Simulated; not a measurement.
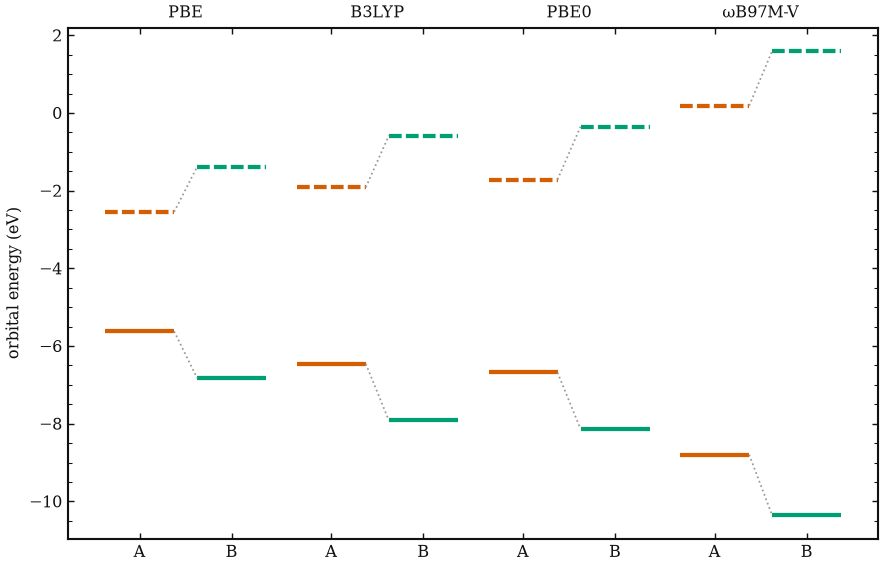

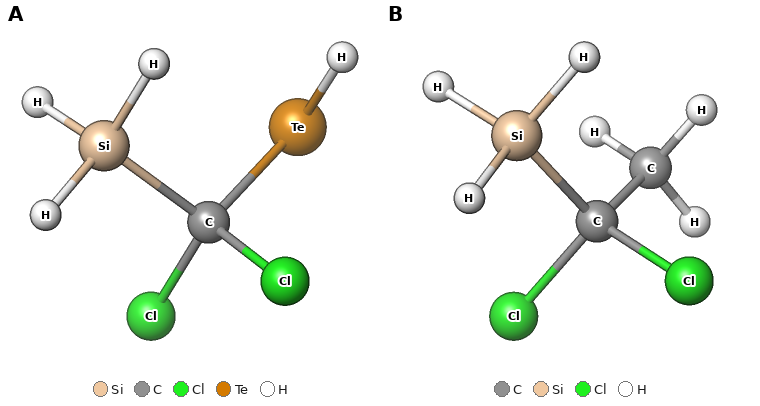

One change: A, CH₄Cl₂SiTe (SMILES [SiH3]C(Cl)(Cl)[TeH]), becomes B, C₂H₆Cl₂Si (SMILES CC([SiH3])(Cl)Cl). TeH on C is replaced by CH₃. HOMO (solid) and LUMO (dashed) computed in def2-TZVPP at PBE0-D4/def2-TZVP geometries, both minima by their frequencies, gas phase. Empty levels above zero depend strongly on the basis.

**What does the change do to HOMO and LUMO?**

PBE: the HOMO falls by 1.21 eV, the LUMO rises by 1.16 eV, and the separation goes from 3.07 to 5.44 eV. B3LYP: the HOMO falls by 1.46 eV, the LUMO rises by 1.33 eV, and the separation goes from 4.54 to 7.34 eV. PBE0: the HOMO falls by 1.45 eV, the LUMO rises by 1.36 eV, and the separation goes from 4.97 to 7.78 eV. ωB97M-V: the HOMO falls by 1.56 eV, the LUMO rises by 1.41 eV, and the separation goes from 8.99 to 11.96 eV.

**Do the functionals agree on the effect?**

They agree on the direction for both levels; the HOMO shift lies between −1.56 and −1.21 eV and the LUMO shift between 1.16 and 1.41 eV, while the separations themselves differ by up to 6.5 eV between functionals.

Note: core potentials past krypton; spin-orbit coupling is left out, and with Te it can shift these values.
